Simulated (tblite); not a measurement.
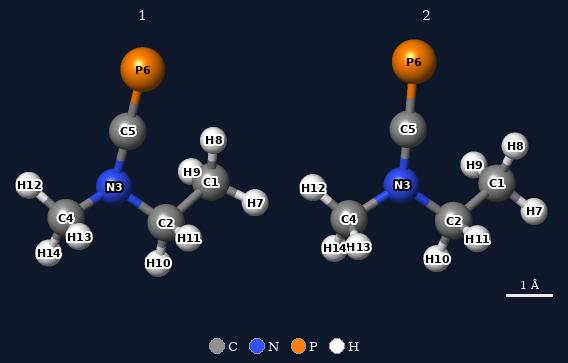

Two geometries of C4H8NP, drawn at one scale. One is the start of a relaxation, the other its converged end. A ball-and-stick model, seen at a tilt.

The calculation used tblite, GFN2-xTB geometry optimisation, gas phase. 

> Which geometry has the lower energy?

Structure 2 is the relaxed one. The energy falls by 10.6 kcal/mol in 58 geometry steps. H8 moves most after the best rigid fit: 0.42 Å. By element the largest moves are H 0.42 Å, P 0.37 Å, N 0.27 Å, C 0.13 Å. Among the contacts that change: N3–C5 1.398 → 1.313 Å, C1–H8 1.126 → 1.088 Å, C2–H11 1.136 → 1.101 Å, C1–H9 1.121 → 1.088 Å. Bond angles that change, for instance: N3–C2–H10 115.2° → 107.2°, C2–N3–C5 112.9° → 120.4°, C4–N3–C5 112.4° → 119.3°.
